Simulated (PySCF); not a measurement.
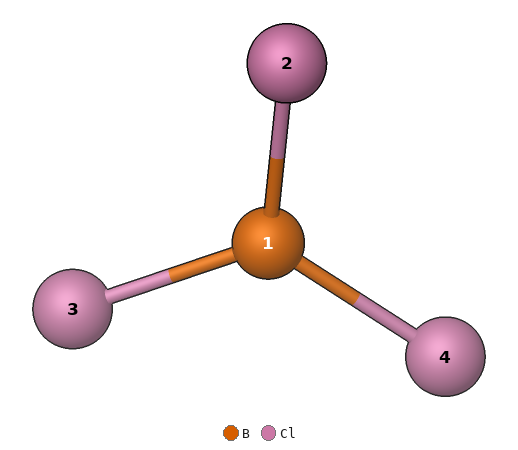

The atoms are numbered. Computed geometry: PBE0-D4/def2-TZVP optimisation. No frequency run is at hand to confirm it as a minimum.

List the bonds and their lengths.

```tsv
bond	length (Å)
B1–Cl2	1.737
B1–Cl3	1.737
B1–Cl4	1.737
```

Timing: the PBE0-D4/def2-TZVP relaxation behind this (4 atoms in its input) needed 26 s on 4 threads of Arm Neoverse V2. The host was shared, so the time is rough.
